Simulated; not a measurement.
# ClF2H3Si2: molecular dynamics, part 2 of 2

Aim: follow the molecule's vibrations and see whether its bonds hold. The start is relaxed first. Runs: 250 steps of 0.5 fs under a Langevin thermostat at 400 K; 250 steps of 0.25 fs under a Langevin thermostat at 500 K. SMILES of the start: F[Si](F)([SiH3])Cl.

RKS BLYP/STO-3G. The steps go on from the part before.

## 8. More of the same log: dynamics from the last frame of an earlier run

The log, continued, cut to the lines that bear on the results:

```text
md step   123: t =    30.75 fs  T =   396.2 K  F+E_penalty+E_count = -33360.02387795 eV  E_kin = 0.409666 eV  (20 SCF iters)
[...]
md step   155: t =    38.75 fs  T =   434.3 K  F+E_penalty+E_count = -33359.97816035 eV  E_kin = 0.449068 eV  (20 SCF iters)
[...]
md step   187: t =    46.75 fs  T =   575.5 K  F+E_penalty+E_count = -33359.99313111 eV  E_kin = 0.595117 eV  (20 SCF iters)
[...]
md step   219: t =    54.75 fs  T =   459.1 K  F+E_penalty+E_count = -33359.78195157 eV  E_kin = 0.474709 eV  (20 SCF iters)
[...]
md step   249: t =    62.25 fs  T =   451.9 K  F+E_penalty+E_count = -33359.83846542 eV  E_kin = 0.467329 eV  (20 SCF iters)
[...]
md step   250: t =    62.50 fs  T =   439.2 K  F+E_penalty+E_count = -33359.84082104 eV  E_kin = 0.454206 eV  (23 SCF iters)
Total energy: -33359.84105373 eV, -1225.9515466123 hartree
Atom 0 at    -0.058693     0.056820     0.110107 Å, force     0.708154    -0.909376     0.934626 eV/Å
Atom 1 at    -0.286602     0.249382     2.221663 Å, force     0.005713    -0.177947     0.891422 eV/Å
Atom 2 at     2.138378    -0.181511    -0.401290 Å, force     1.792972    -1.306972    -0.686844 eV/Å
Atom 3 at     2.902322    -1.495533    -0.065648 Å, force    -1.243933     1.540500    -0.403320 eV/Å
Atom 4 at     2.218025     0.035699    -1.896769 Å, force     0.148566    -0.072582     1.210022 eV/Å
Atom 5 at     2.834930     0.888416     0.344440 Å, force    -0.223827    -0.264500    -0.461291 eV/Å
Atom 6 at    -0.542334     1.492263    -0.379599 Å, force    -0.724397     1.964103    -1.047526 eV/Å
Atom 7 at    -1.225373    -0.971492    -0.348162 Å, force    -0.463249    -0.773225    -0.437088 eV/Å
Dipole moment:     0.254634    -0.147282    -0.639999 e Å
```

Run time: 7.9 min. Hardware: 1 thread of Arm Neoverse V1, shared host; peak memory 0.089 GiB.

## 9. The trajectory

The trajectory, every 10 steps (energies from step 0):

| time (fs) | T (K) | potential energy change (meV/atom) |
| --- | --- | --- |
| 0.0 | 438 | 0.0 |
| 2.5 | 321 | 9.4 |
| 5.0 | 312 | 11.4 |
| 7.5 | 426 | 0.1 |
| 10.0 | 350 | 10.6 |
| 12.5 | 474 | -1.4 |
| 15.0 | 420 | 1.1 |
| 17.5 | 292 | 17.1 |
| 20.0 | 368 | 8.5 |
| 22.5 | 320 | 15.5 |
| 25.0 | 405 | 3.7 |
| 27.5 | 510 | -10.6 |
| 30.0 | 393 | -1.7 |
| 32.5 | 484 | -7.0 |
| 35.0 | 336 | 12.3 |
| 37.5 | 352 | 11.6 |
| 40.0 | 493 | -2.0 |
| 42.5 | 441 | 3.8 |
| 45.0 | 587 | -5.5 |
| 47.5 | 540 | 6.9 |
| 50.0 | 473 | 19.7 |
| 52.5 | 554 | 13.7 |
| 55.0 | 457 | 28.7 |
| 57.5 | 487 | 19.4 |
| 60.0 | 501 | 14.8 |
| 62.5 | 439 | 19.8 |

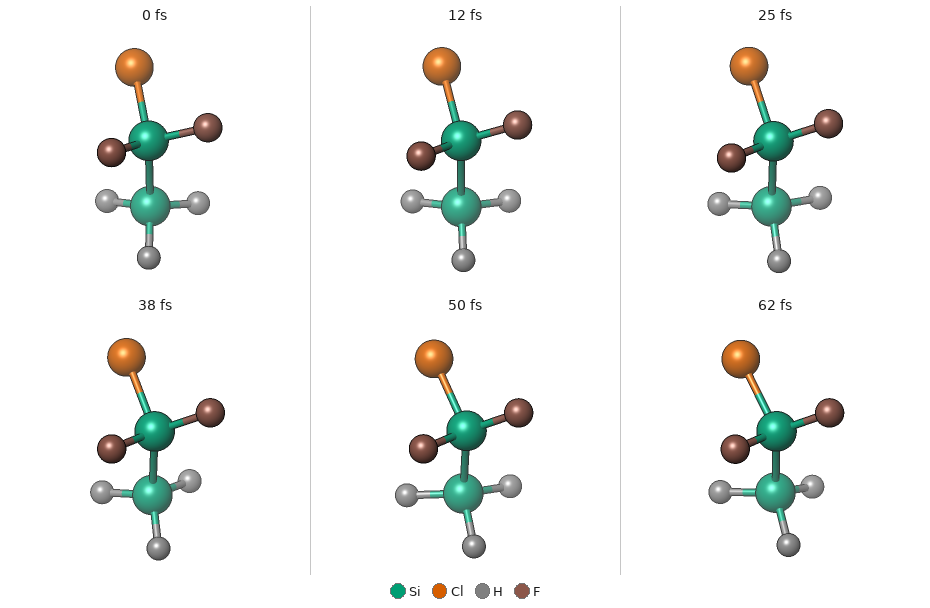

The system at six times, viewed from a free direction. Sticks join atoms within a bonding distance in each frame.

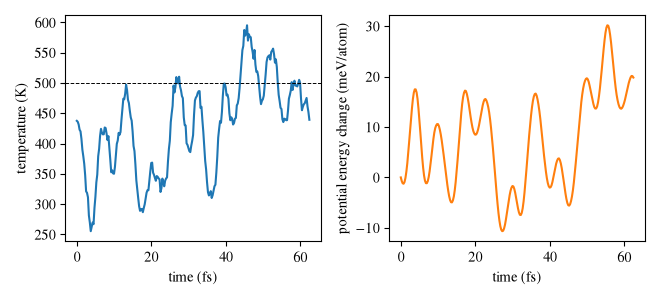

Traces against time; each panel has its own scale. The dashed line is the set temperature.

## 10. Positions and forces

Positions (Å) and forces (eV/Å):

```xyz
8
time_fs=7.8 T=426 dE=0.0099
Si   -0.173    0.229    0.159    0.139   -0.264   -0.103
Cl   -0.162   -0.163    2.329   -0.164    0.459   -0.400
Si    2.066   -0.030   -0.479    0.591   -0.556    1.613
H     2.567   -1.443   -0.329   -0.652    0.927   -0.402
H     2.223    0.461   -1.827    0.244    0.082   -0.291
H     2.924    0.709    0.513   -0.667   -0.204   -0.930
F    -0.885    1.656   -0.361    0.377   -0.614    0.614
F    -1.233   -0.925   -0.374    0.133    0.170   -0.101
8
time_fs=15.5 T=388 dE=0.0458
Si   -0.194    0.192    0.133    1.578    0.763    0.559
Cl   -0.178   -0.122    2.343   -0.147    0.407   -0.728
Si    2.084   -0.046   -0.470   -1.708    1.659   -1.205
H     2.435   -1.392   -0.414    0.667   -1.598    0.459
H     2.347    0.369   -1.861   -0.275   -0.075    0.379
H     2.809    0.875    0.349    0.525    0.048    0.552
F    -0.816    1.651   -0.380    0.076   -0.489    0.497
F    -1.266   -0.916   -0.351   -0.717   -0.716   -0.513
8
time_fs=23.5 T=329 dE=0.1116
Si   -0.189    0.157    0.115    1.510    0.402    0.914
Cl   -0.201   -0.069    2.345   -0.111    0.297   -0.888
Si    2.088   -0.054   -0.460   -0.228   -1.849   -0.267
H     2.468   -1.566   -0.350   -0.227    2.110    0.302
H     2.381    0.252   -1.858   -0.272    0.141    0.056
H     2.819    0.941    0.335    0.062   -0.553    0.067
F    -0.751    1.627   -0.377   -0.234   -0.019    0.237
F    -1.298   -0.931   -0.354   -0.500   -0.529   -0.422
8
time_fs=31.2 T=414 dE=-0.0412
Si   -0.159    0.129    0.114    0.005   -0.636    0.551
Cl   -0.220   -0.015    2.327   -0.071    0.168   -0.677
Si    2.083   -0.074   -0.455   -0.526    1.228    0.393
H     2.591   -1.328   -0.133    0.413   -1.822    0.154
H     2.321    0.211   -1.851    0.054    0.123   -0.260
H     2.866    0.795    0.419   -0.228    0.273   -0.297
F    -0.693    1.602   -0.376   -0.309    0.169    0.084
F    -1.331   -0.963   -0.368    0.661    0.498    0.052
8
time_fs=39.0 T=452 dE=0.0091
Si   -0.117    0.090    0.129   -1.513   -0.003   -0.179
Cl   -0.235    0.041    2.297   -0.041    0.009   -0.032
Si    2.074   -0.089   -0.438    0.841   -1.013   -0.305
H     2.647   -1.393    0.009   -0.470    0.438   -0.813
H     2.252    0.283   -1.870    0.027   -0.502    0.678
H     2.865    0.801    0.360    0.012    0.713    0.199
F    -0.645    1.588   -0.368   -0.063   -0.437    0.185
F    -1.342   -0.975   -0.372    1.207    0.795    0.267
8
time_fs=47.0 T=559 dE=0.0219
Si   -0.095    0.052    0.137   -0.700    1.106   -0.455
Cl   -0.252    0.105    2.259   -0.043   -0.098    0.809
Si    2.091   -0.114   -0.419    0.848   -0.665    0.428
H     2.571   -1.532   -0.186   -0.058    1.376   -0.019
H     2.226    0.205   -1.813    0.006   -0.096   -0.571
H     2.785    1.021    0.266   -0.202   -1.034   -0.086
F    -0.608    1.555   -0.364   -0.046   -0.368    0.050
F    -1.303   -0.957   -0.355    0.194   -0.222   -0.155
8
time_fs=54.8 T=459 dE=0.2173
Si   -0.089    0.042    0.123    1.570    0.960    0.524
Cl   -0.268    0.179    2.229   -0.039   -0.136    1.147
Si    2.112   -0.146   -0.405   -1.399    0.882   -1.380
H     2.649   -1.404   -0.277    1.077   -2.010    0.966
H     2.217    0.013   -1.837   -0.017    0.489   -0.273
H     2.707    0.953    0.271    0.776    0.411    0.452
F    -0.571    1.507   -0.365   -0.481    1.096   -0.593
F    -1.245   -0.941   -0.339   -1.487   -1.692   -0.843
8
time_fs=62.5 T=439 dE=0.1585
Si   -0.059    0.057    0.110    0.708   -0.909    0.935
Cl   -0.287    0.249    2.222    0.006   -0.178    0.891
Si    2.138   -0.181   -0.401    1.793   -1.307   -0.687
H     2.902   -1.496   -0.066   -1.244    1.540   -0.403
H     2.218    0.036   -1.897    0.149   -0.073    1.210
H     2.835    0.888    0.344   -0.224   -0.265   -0.461
F    -0.542    1.492   -0.380   -0.724    1.964   -1.048
F    -1.225   -0.972   -0.348   -0.463   -0.773   -0.437
```

Reading of run 2. Against a set 500 K the second half averages 473 K with a spread of 65 K. The bonds all hold.

## 11. Summary of results

What follows sums up all 2 parts.

| quantity | value |
| --- | --- |
| relaxation of the start | 4 moves, 0.271 eV lower |
| run 1: length | 250 steps of 0.5 fs |
| run 1: temperature, first and last step | 350 and 511 K |
| run 1: temperature, second half | mean 404 K, from 117 to 630 K |
| run 1: potential energy, second half | +34 meV/atom from this run's first step |
| run 1: bonds formed or broken | 0 |
| run 2: length | 250 steps of 0.25 fs |
| run 2: temperature, first and last step | 438 and 439 K |
| run 2: temperature, second half | mean 473 K, from 310 to 595 K |
| run 2: potential energy, second half | +10 meV/atom from this run's first step |
| run 2: bonds formed or broken | 0 |

In words: Mean temperatures of the second halves: 404 K, 473 K. No bond formed or broke in any run. A run of 62 fs with 8 atoms shows the motion but fixes no equilibrium value. The nuclei move classically, without zero-point motion, which matters most for hydrogen. The basis is very small, so the numbers are rough.
